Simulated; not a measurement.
# Offsets and T(E) for GaN/AlN, part 2 of 5

Is the second crystal in GaN/AlN a barrier for electrons, for holes, or both? The lead is GaN zinc blende(001) and the layer set into it AlN zinc blende(001), on a common net of side 3.217 Å (+0.0 % and +3.4 % against typed lattice constants near PBE's). Layer spacings come from each crystal relaxed along the normal on that net, and the joins take bond lengths estimated from both crystals. The first steps treat the bulk crystals alone. PBEsol has lattice constants of its own, so the true strain differs. A measured valence offset exists (0.60 eV, GaN higher) and is compared at the end.

PBEsol DFT, plane waves, PAW files (the session's first sound run).

So far. Step 3 (The bulk crystal and its band edges, strain -0.0001 …): The searched edges give 1.57 eV, as on the mesh.

## 4. Relaxing along the normal, strain 0.034, crystal AlN zinc blende(001)

System of this step: AlN. The structure is tetragonal, space group I-4m2 (No. 119). The conventional cell has a = 3.217 Å, b = 3.217 Å, c = 4.295 Å, α = 90.00°, β = 90.00°, γ = 90.00°. Nearest to Al lie 4 N at 1.93 Å. N has 4 Al at 1.93 Å nearest. Farther neighbours and most contacts between anions are not listed.

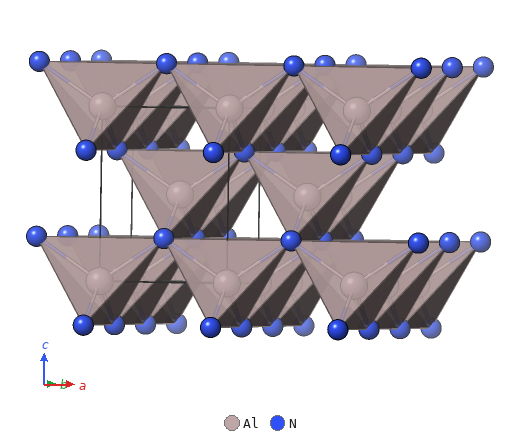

The cell of this step (aluminium light grey, nitrogen blue). 2×2×1 cells are drawn. Some periodic images of atoms are drawn too.

The crystal is held to the common net and relaxed along the normal.

input.yaml

```yaml
crystal:
  lattice:
    - [3.217, 0.0, 0.0]
    - [0.0, 3.217, 0.0]
    - [0.0, 0.0, 4.2953324789]
  atoms:
    - { symbol: Al, position: [0.0, 0.0, 0.0] }
    - { symbol: "N", position: [0.5, 0.0, 0.25] }
    - { symbol: Al, position: [0.5, 0.5, 0.5] }
    - { symbol: "N", position: [0.0, 0.5, 0.75] }
kpoints:
  mp_grid: { grid: [8, 8, 6] }
scf:
  occupations: { method: fixed }
  max_iter: 120
hamiltonian:
  xc: pbesol
output: {}
relax:
  f_tol: 0.01
  max_steps: 40
  cell: { fix: [a, b, angles] }
```

The run is started by

```
dft run input.yaml --threads 4 --pin off --max-ram 10240MiB --backend cpu --events-out ev --progress --plain --runs-dir out
```

Numbers of over 12 decimals in the logs are rounded to 6 here.

What it wrote:

```text
[...]
Crystal: 4 atoms, lattice volume = 44.453 Å³
Basis set: ecut = 420 eV, 855 PW (Γ), exchange–correlation on 48×48×60 points (8 copies of the dense FFT grid, shifted against one another)
Bands: 12, of which v1, the nominal top of the filled ones, is band 8 counted from 1 (7 counted from 0)
Symmetry: 16 space group operations
[...]
k-points: 60 of 384 (time reversal used)
[...]
SCF iter   1: F=—  HF=-1811.719024 eV  |F-HF|=—  |Δ(HF+E_count)|=         —  Δρ=9.91e-3  dr2=4.78e-2  ethr=1.77e-3  ⟨swp⟩=4.8  Hψ=3953  notcnv=0  defer=78
[...]
SCF iter   6: F=-1811.705703 eV  HF=-1811.705703 eV  |F-HF|=5.25e-11  |Δ(HF+E_count)|=   8.76e-9  Δρ=5.92e-7  dr2=5.48e-11  ethr=7.81e-11  ⟨swp⟩=1.7  Hψ=2159  notcnv=0
SCF 1 converged in 6 iterations: F = -1811.705703 eV  dr2 = 5.48e-11
[...]
relax step   1: F+E_penalty+E_count = -1811.70570295 eV  Δ(F+E_penalty+E_count) = +0.000e0 eV  max|allowed force component| = 2.060e-16 eV/Å  Δτ_max = 0.0000 Å  P = -10.611 GPa  Ω = 44.453 Å³  fix = [a, b, alpha, beta, gamma]  reactions: a -12.780, b -12.780 GPa  (6 SCF iters, dr2 threshold 1.00e-7 eV, accepted)
Crystal: 4 atoms, lattice volume = 43.768 Å³
Basis set: ecut = 420 eV, 847 PW (Γ), exchange–correlation on 48×48×60 points (8 copies of the dense FFT grid, shifted against one another)
[...]
SCF iter   5: F=-1811.727486 eV  HF=-1811.727486 eV  |F-HF|=4.19e-10  |Δ(HF+E_count)|=   2.09e-7  Δρ=2.21e-6  dr2=1.13e-9  ethr=2.50e-9  ⟨swp⟩=3.2  Hψ=1878  notcnv=0
SCF 2 converged in 5 iterations: F = -1811.727486 eV  dr2 = 1.13e-9
[...]
relax step   2: F+E_penalty+E_count = -1811.72748621 eV  Δ(F+E_penalty+E_count) = -2.178e-2 eV  max|allowed force component| = 1.197e-16 eV/Å  Δτ_max = 0.0000 Å  P = -8.158 GPa  Ω = 43.768 Å³  energy of the carried Pulay correction = +2.146e-3 eV  fix = [a, b, alpha, beta, gamma]  reactions: a -10.777, b -10.777 GPa  (5 SCF iters, dr2 threshold 4.00e-7 eV, accepted)
Crystal: 4 atoms, lattice volume = 43.172 Å³
Basis set: ecut = 420 eV, 837 PW (Γ), exchange–correlation on 48×48×60 points (8 copies of the dense FFT grid, shifted against one another)
[...]
SCF iter   5: F=-1811.734829 eV  HF=-1811.734829 eV  |F-HF|=1.38e-10  |Δ(HF+E_count)|=   1.58e-7  Δρ=1.98e-6  dr2=9.74e-10  ethr=2.29e-9  ⟨swp⟩=2.0  Hψ=2166  notcnv=0
SCF 3 converged in 5 iterations: F = -1811.734829 eV  dr2 = 9.74e-10
[...]
relax step   3: F+E_penalty+E_count = -1811.73482918 eV  Δ(F+E_penalty+E_count) = -7.343e-3 eV  max|allowed force component| = 1.071e-16 eV/Å  Δτ_max = 0.0000 Å  P = -5.908 GPa  Ω = 43.172 Å³  energy of the carried Pulay correction = +4.043e-3 eV  fix = [a, b, alpha, beta, gamma]  reactions: a -8.858, b -8.858 GPa  (5 SCF iters, dr2 threshold 4.00e-7 eV, accepted)
[...]
relax step   4: F+E_penalty+E_count = -1811.73167931 eV  Δ(F+E_penalty+E_count) = +3.150e-3 eV  max|allowed force component| = 1.036e-16 eV/Å  Δτ_max = 0.0000 Å  P = -6.040 GPa  Ω = 43.172 Å³  fix = [a, b, alpha, beta, gamma]  reactions: a -8.945, b -8.945 GPa  stress off target by 2.30e-1 GPa on what of the cell is left free  SCF on the basis re-selected at this cell (its energy is not comparable with the rows above)  (5 SCF iters)
[...]
relax step   5: F+E_penalty+E_count = -1811.73186435 eV  Δ(F+E_penalty+E_count) = -1.850e-4 eV  max|allowed force component| = 1.106e-16 eV/Å  Δτ_max = 0.0000 Å  P = -5.858 GPa  Ω = 43.125 Å³  energy of the carried Pulay correction = +1.515e-4 eV  fix = [a, b, alpha, beta, gamma]  reactions: a -8.788, b -8.788 GPa  (4 SCF iters, dr2 threshold 1.32e-7 eV, accepted)
[...]
SCF iter   4: F=-1811.731717 eV  HF=-1811.731717 eV  |F-HF|=1.52e-11  |Δ(HF+E_count)|=  4.52e-11  Δρ=2.92e-7  dr2=2.66e-11  ethr=1.00e-12  ⟨swp⟩=2.4  Hψ=2637  notcnv=0
SCF 6 converged in 4 iterations: F = -1811.731717 eV  dr2 = 2.66e-11
relax step   6: F+E_penalty+E_count = -1811.73171678 eV  Δ(F+E_penalty+E_count) = +1.476e-4 eV  max|allowed force component| = 1.145e-16 eV/Å  Δτ_max = 0.0000 Å  P = -5.861 GPa  Ω = 43.125 Å³  fix = [a, b, alpha, beta, gamma]  reactions: a -8.789, b -8.789 GPa  stress off target by 6.64e-3 GPa on what of the cell is left free  SCF on the basis re-selected at this cell (its energy is not comparable with the rows above)  (4 SCF iters)
[...]
SCF converged after 4 iterations
Free energy (F): -1811.731717 eV
[...]
Internal energy: -1811.731717 eV  (E = F + TS)
E sigma→0 (E₀):  -1811.731717 eV
Fermi energy:    6.753845 eV
[...]
--- Stress (GPa, compression-positive) ---
       -8.788726       0.000000       0.000000
        0.000000      -8.788726       0.000000
        0.000000       0.000000      -0.006644
  P = ⅓ Tr σ = -5.8614 GPa (-58.614 kbar)
--- Relaxed structure (4 steps of the walk, 4 accepted, 2 SCFs on fresh bases) ---
[...]
cell:  # Å, volume = 43.1249 Å³
    - [3.217, 0, 0]
    - [0, 3.217, 0]
    - [0, 0, 4.167025]
  atoms:
    - { symbol: Al, position: [0, 0, 0] }
    - { symbol: N, position: [0.5, 0, 0.250000] }
    - { symbol: Al, position: [0.5, 0.5, 0.500000] }
    - { symbol: N, position: [0, 0.5, 0.750000] }
```

It took 3.3 s on 4 threads of Arm Neoverse V2, shared host; peak memory 0.34 GiB.

The steps of the relaxation:

```
step  energy less that of the first step (eV)  largest force component (eV/Å)  pressure (GPa)  volume (Å³)
   1                                   0.0000                          0.0000          -10.61        44.45
   2                                  -0.0218                          0.0000           -8.16        43.77
   3                                  -0.0291                          0.0000           -5.91        43.17
  4*                                  -0.0260                          0.0000           -6.04        43.17
   5                                  -0.0262                          0.0000           -5.86        43.12
  6*                                  -0.0260                          0.0000           -5.86        43.12
```

Relaxation steps marked * repeat the geometry before them on a plane-wave basis chosen anew for their cell, so energy and pressure can jump there.

Forces are held to the 16 operations that the run works with; a distortion that breaks them can't arise in this run.

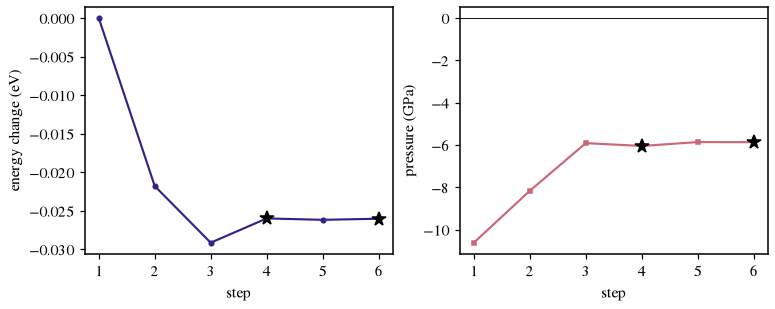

Energy and pressure along the relaxation. Stars mark steps on a basis chosen anew.

| conventional cell, symmetrised | before | after | change |
| --- | --- | --- | --- |
| a (Å) | 3.217 | 3.217 | +0.0 % |
| b (Å) | 3.217 | 3.217 | +0.0 % |
| c (Å) | 4.295 | 4.167 | -3.0 % |
| volume (Å³/atom) | 11.11 | 10.78 | -3.0 % |

Final coordinates:

```xyz
4
Lattice="3.2170 0.0000 0.0000 0.0000 3.2170 0.0000 0.0000 0.0000 4.1670" Properties=species:S:1:pos:R:3 pbc="T T T"
Al    0.0000    0.0000    0.0000
N     1.6085    0.0000    1.0418
Al    1.6085    1.6085    2.0835
N     0.0000    1.6085    3.1253
```

Numbers from this step:

```
free energy  : -1811.7317 eV
Fermi energy : 6.754 eV
pressure     : -5.861 GPa
```

## 5. Band edges, strain 0.034, crystal AlN zinc blende(001)

The band edges of the next crystal.

Edit input.yaml of step 4 so:

```diff
@@ -4,3 +4,3 @@
     - [0.0, 3.217, 0.0]
-    - [0.0, 0.0, 4.2953324789]
+    - [0.0, 0.0, 4.1670247487]
   atoms:
@@ -12,2 +12,3 @@
   mp_grid: { grid: [8, 8, 6] }
+  band_path: { path: [VBM, CBM], npoints: 24 }
 scf:
@@ -17,6 +18,7 @@
   xc: pbesol
-output: {}
-relax:
-  f_tol: 0.01
-  max_steps: 40
-  cell: { fix: [a, b, angles] }
+output:
+  eigenvalues: true
+checkpoint:
+  write: AlN.run
+  compress: false
+  write_wavefunctions: false
```

What it wrote:

```text
[...]
Crystal: 4 atoms, lattice volume = 43.125 Å³
Basis set: ecut = 420 eV, 837 PW (Γ)
Bands: 12, of which v1, the nominal top of the filled ones, is band 8 counted from 1 (7 counted from 0)
Symmetry: 16 space group operations
[...]
k-points: 60 of 384 (time reversal used)
[...]
SCF iter   1: F=—  HF=-1811.744951 eV  |F-HF|=—  |Δ(HF+E_count)|=         —  Δρ=1.00e-2  dr2=4.70e-2  ethr=1.77e-3  ⟨swp⟩=4.9  Hψ=3983  notcnv=0  defer=88
[...]
SCF iter   6: F=-1811.731656 eV  HF=-1811.731656 eV  |F-HF|=5.32e-11  |Δ(HF+E_count)|=   7.15e-9  Δρ=6.03e-7  dr2=4.62e-11  ethr=5.16e-11  ⟨swp⟩=2.5  Hψ=3306  notcnv=0
SCF 1 converged in 6 iterations: F = -1811.731656 eV  dr2 = 4.62e-11
[...]
SCF converged after 6 iterations
Free energy (F): -1811.731656 eV
[...]
Internal energy: -1811.731656 eV  (E = F + TS)
E sigma→0 (E₀):  -1811.731656 eV
Fermi energy:    6.753866 eV
[...]
--- Band table (eV; the first three rows and the last of 60) ---
  k-point 0: bands = [... 4 lower, 4.3292, 6.4484, 6.4484, 6.7539, 9.5365, 10.3316, 13.9065, 18.6270]
  k-point 1: bands = [... 4 lower, 4.4465, 6.0810, 6.2735, 6.2735, 10.0629, 11.0772, 14.1265, 18.0732]
  k-point 2: bands = [... 4 lower, 4.7812, 4.8883, 5.8273, 5.8273, 11.3726, 12.2848, 14.7747, 16.9196]
  k-point 59: bands = [... 4 lower, 3.1092, 3.1092, 3.8201, 3.8201, 13.0370, 13.0370, 17.4966, 17.4966]
```

It took 1.8 s on 4 threads; peak memory 0.31 GiB.

Numbers from this step:

- gap on the k-mesh: 2.783 eV
- gap on path: 2.783 eV, by band count; negative where bands overlap
- edge places on path: 0, 0 1/A along the path

Levels at VBM (eV): -4.50, -2.42, -2.42, -0.31, -0.31, 0.00, 2.78, 3.58, 7.15.

The searched edges give 2.78 eV, as on the mesh.

## 6. T(E) of the stack, stack GaN 16 / AlN 2, barrier thickness 2.11 Å

This step: PBEsol DFT, plane waves, PAW files; ballistic transmission by layer matching, the first crystal as both leads.

System of this step: GaN (16) / AlN (2). The cell holds 18 atoms: 9 N, 8 Ga and 1 Al. Its edges and angles: a = 3.217 Å, b = 3.217 Å, c = 19.979 Å, α = 85.4°, β = 85.4°, γ = 90.0°. Regions: 0: GaN, 16 atoms (8 N and 8 Ga); 1: AlN, 2 atoms (1 N and 1 Al). The structure's axis is c.

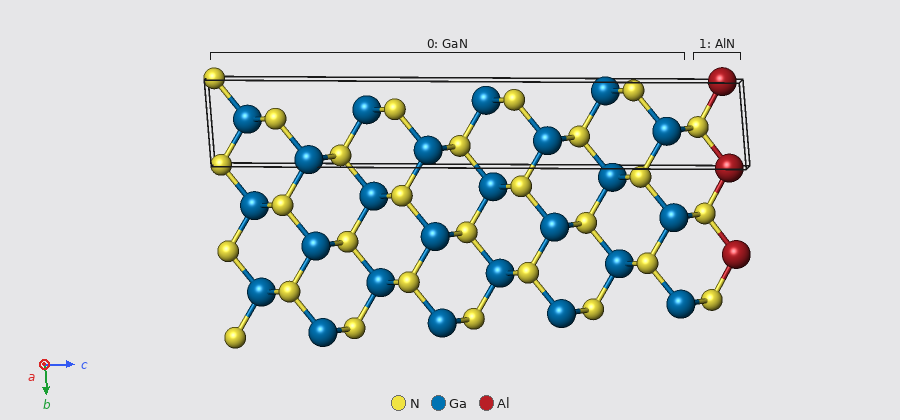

The cell of this step (nitrogen yellow, gallium blue, aluminium red). 1×3×1 cells are drawn. Some periodic images of atoms are drawn too.

The layer is set into the first crystal, whose middle serves as both leads. T(E) is solved over a window about the lead's gap, at the wavevectors (0, 0).

input.yaml

```yaml
crystal:
  lattice:
    - [3.217, 0.0, 0.0]
    - [0.0, 3.217, 0.0]
    - [1.6085, 1.6085, 19.8487044043]
  atoms:
    - { symbol: "N", position: [0.5, 0.0, 0.0] }
    - { symbol: Ga, position: [0.4720314077, 0.4720314077, 0.0559371846] }
    - { symbol: "N", position: [-0.0559371846, 0.4440628154, 0.1118743691] }
    - { symbol: Ga, position: [-0.0839057769, -0.0839057769, 0.1678115537] }
    - { symbol: "N", position: [0.3881256309, -0.1118743691, 0.2237487383] }
    - { symbol: Ga, position: [0.3601570386, 0.3601570386, 0.2796859229] }
    - { symbol: "N", position: [-0.1678115537, 0.3321884463, 0.3356231074] }
    - { symbol: Ga, position: [-0.195780146, -0.195780146, 0.391560292] }
    - { symbol: "N", position: [0.2762512617, -0.2237487383, 0.4474974766] }
    - { symbol: Ga, position: [0.2482826694, 0.2482826694, 0.5034346612] }
    - { symbol: "N", position: [-0.2796859229, 0.2203140771, 0.5593718457] }
    - { symbol: Ga, position: [-0.3076545152, -0.3076545152, 0.6153090303] }
    - { symbol: "N", position: [0.1643768926, -0.3356231074, 0.6712462149] }
    - { symbol: Ga, position: [0.1364083003, 0.1364083003, 0.7271833995] }
    - { symbol: "N", position: [-0.391560292, 0.108439708, 0.783120584] }
    - { symbol: Ga, position: [-0.4195288843, -0.4195288843, 0.8390577686] }
    - { symbol: "N", position: [0.053130292, -0.446869708, 0.893739416] }
    - { symbol: Al, position: [0.0268878692, 0.0268878692, 0.9462242616] }
kpoints:
  mp_grid: { grid: [8, 8, 1] }
scf:
  occupations: { method: fixed }
  max_iter: 120
hamiltonian:
  xc: pbesol
output:
  eigenvalues: true
  transmission:
    leads: [[7, 9]]
    kpoints: [[0.0, 0.0]]
    e_range: [-1.5, 3.6]
    de: 0.06
  write_potential: true
  write_density: true
  volumetric_format: npy
```

What it wrote:

```text
Warning: crystal.symmetry: narrowed to the stabiliser of the k-point mesh — unitary ops 4 → 1; excluded 3 operations that carry a point of the 8×8×1 mesh (shift [0, 0, 0]) off the mesh (the run samples exactly the mesh kpoints.mp_grid names, as under crystal.symmetry.detect: false, and its converged state has the mesh's symmetry, not the crystal's; ε∞, the Born charges and the force constants of a linear response (`dielectric:` by the response, `phonons.method: dfpt`) are averaged over those of the crystal's operations that the state keeps within a tolerance, where `mesh_tensors`, `unaveraged_element` or `gamma_mean_max_change_ev_ang2` stands beside them; [rest of the remark cut]
[...]
Crystal: 18 atoms, lattice volume = 205.416 Å³
Basis set: ecut = 420 eV, 4015 PW (Γ)
Bands: 94, of which v1, the nominal top of the filled ones, is band 76 counted from 1 (75 counted from 0)
Symmetry: 1 space group operations
k-points: 34 of 64 (time reversal used)
[...]
SCF iter   1: F=—  HF=-33888.583227 eV  |F-HF|=—  |Δ(HF+E_count)|=         —  Δρ=1.20e-2  dr2=2.97e-1  ethr=1.77e-3  ⟨swp⟩=4.9  Hψ=10012  notcnv=0  defer=522
[...]
SCF iter   8: F=-33888.498278 eV  HF=-33888.498278 eV  |F-HF|=4.91e-9  |Δ(HF+E_count)|=   1.19e-8  Δρ=1.90e-6  dr2=4.24e-9  ethr=6.58e-11  ⟨swp⟩=3.0  Hψ=6131  notcnv=0
SCF 1 converged in 8 iterations: F = -33888.498278 eV  dr2 = 4.24e-9
[...]
transmission: 3 of 26 steps passed
transmission: 11 of 26 steps passed
transmission: 19 of 26 steps passed
transmission: 26 of 26 steps passed
SCF converged after 8 iterations
Free energy (F): -33888.498278 eV
[...]
Internal energy: -33888.498278 eV  (E = F + TS)
E sigma→0 (E₀):  -33888.498278 eV
Fermi energy:    9.228080 eV
[...]
--- Band table (eV; the first three rows and the last of 34) ---
  k-point 0: bands = [... 72 lower, 8.8119, 9.1418, 9.1431, 9.2281, 10.9866, 12.1690, 12.3801, 12.4199, ... 14 higher]
  k-point 1: bands = [... 72 lower, 8.8558, 8.9512, 9.0300, 9.0918, 11.8502, 12.5126, 12.7185, 12.9086, ... 14 higher]
  k-point 2: bands = [... 72 lower, 8.6681, 8.7241, 8.7404, 8.9213, 13.0796, 13.1693, 13.3386, 13.8479, ... 14 higher]
  k-point 33: bands = [... 72 lower, 6.4969, 6.5169, 6.6166, 6.6203, 12.3890, 12.6137, 12.8045, 13.4168, ... 14 higher]
--- Transmission ---
  basis      : 89 plane waves across, 26 finite elements along
  points     : 1, as listed
  energies   : 86 from -1.500000 to 3.600000 eV about the Fermi level, 0.060000 eV apart; the leads are filled to 0.879270 eV, and channels, transmission and decay are at 0.900000 eV
  crystal 0  : Ga1N1, at the sites [7, 9], period 2.2206 Å, over 17.76 Å; its Hamiltonian steps by up to 1.3 meV
    offset         : up to 0.0000 Å between an atom of the period and one for which it stands
    channels       : 0.000000e0 a spin
    conductance    : none, the energies end too early or step too widely for 300 K: set another output.transmission.e_range or a lower de, or, where they end at an eighth of basis.ecutwfc, a higher one
    slowest decay  : 0.1224 /Å at (0.0000, 0.0000)
  junction   : crystal 0 to crystal 0, 9.95 to 27.58 Å
    transmission   : 0.000000e0 a spin
[...]
```

Wall time 20 s (4 threads); peak memory 0.97 GiB.

A gap read on the k-mesh alone can miss the band edges.

Numbers from this step:

```yaml
free_energy: -33888.4983 eV
fermi_energy: 9.228 eV
gap_on_the_k_mesh: 1.759 eV
potential_step_in_the_lower_lead: 1.3 meV
slowest_decay_in_the_lead_at_its_filling_level: 0.1224 Å⁻¹
```

One spin. Transmission, mean over the listed wavevectors against energy, zero at the highest filled level on the SCF mesh:

| energy (eV) | transmission, mean over the listed wavevectors |
| --- | --- |
| -1.500 | 2.29 |
| -1.020 | 2.17 |
| -0.480 | 1.86 |
| 0.000 | 0.649 |
| 0.480 | 0 |
| 1.020 | 0 |
| 1.500 | 0 |
| 1.980 | 0.789 |
| 2.520 | 0.874 |
| 2.640 | 0.878 |
| 3.000 | 0.654 |
| 3.480 | 1.79 |

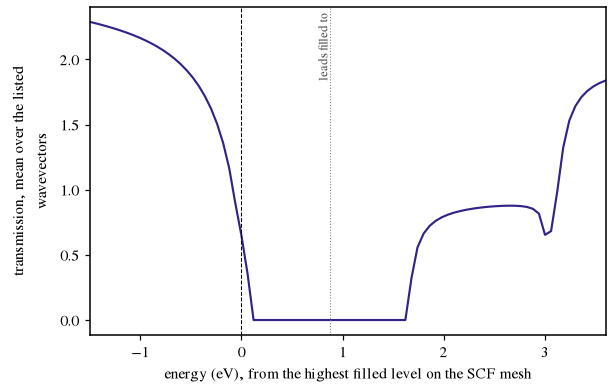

Transmission, mean over the listed wavevectors, plotted against energy.

Lower lead, k parallel (0, 0); values up to 1.5 1/Å, a degenerate pair printed once or twice; energies at which all values exceed this have no row. Im kz of the slowest decaying states against energy, zero at the highest filled level on the SCF mesh:

| energy (eV) | decay 1 (Å⁻¹) | decay 2 (Å⁻¹) | decay 3 (Å⁻¹) | decay 4 (Å⁻¹) |
| --- | --- | --- | --- | --- |
| -1.500 | 0.907 | - | - | - |
| -1.020 | 0.850 | - | - | - |
| -0.480 | 0.786 | - | - | - |
| 0.000 | 0.0784 | 0.0785 | 0.730 | - |
| 0.480 | 0.107 | 0.326 | 0.326 | 0.671 |
| 1.020 | 0.120 | 0.447 | 0.447 | 0.601 |
| 1.500 | 0.0712 | 0.519 | 0.519 | 0.531 |
| 1.980 | 0.450 | 0.572 | 0.572 | 1.25 |
| 2.520 | 0.333 | 0.617 | 0.617 | 1.15 |
| 3.000 | 0.159 | 0.648 | 0.648 | 1.07 |
| 3.480 | 0.672 | 0.672 | 0.988 | 1.47 |

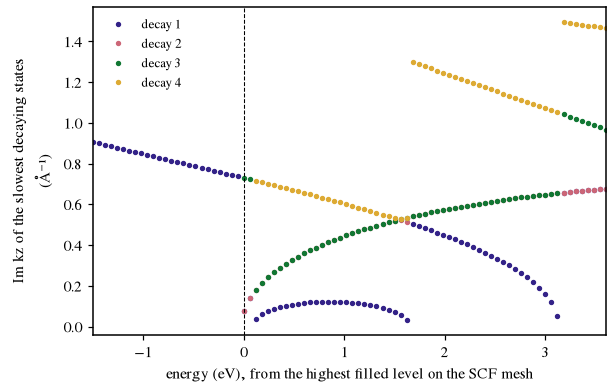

Im kz of the slowest decaying states against energy.

Lower lead, k parallel (0, 0). Table of Re kz of states that move upwards by energy, zero at the highest filled level on the SCF mesh:

```csv
energy (eV),channel 1 (Å⁻¹),channel 2 (Å⁻¹),channel 3 (Å⁻¹)
-1.500,-0.685,-0.685,-0.364
-1.020,-0.530,-0.530,-0.277
-0.480,-0.337,-0.337,-0.174
0.000,-0.0576,-,-
0.480,-,-,-
1.020,-,-,-
1.500,-,-,-
1.980,0.124,-,-
2.520,0.228,-,-
3.000,0.313,-,-
3.480,-1.15,0.401,-
```

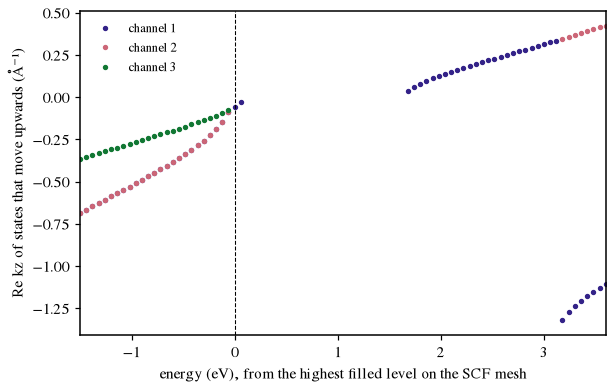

Re kz of states that move upwards against energy.

At the listed wavevectors the lead's channels close after +0.06 eV and open again at +1.68 eV (grid energies). Its valence band reaches above the zero since the cell's top filled level lies under the lead's edge, as confinement in a finite cell can make it. At +1.88 eV, 0.2 eV over the upper of these grid energies, the mean transmission is 0.74, and at -0.14 eV it is 1.2. In the worse lead the potential repeats within 1.3 meV, which the program lets pass.

(Part 2 of 5 ends here.)

[Logs are printed without paths, hosts, clocks, repeated set-up lines and the standing remarks that a program may print on its own settings, such as how far it seeks lower states.]

[Hosts, paths, dates, database ids (printed as entryN), source tags and the programs' standing remarks are cut or masked in the printed files.]
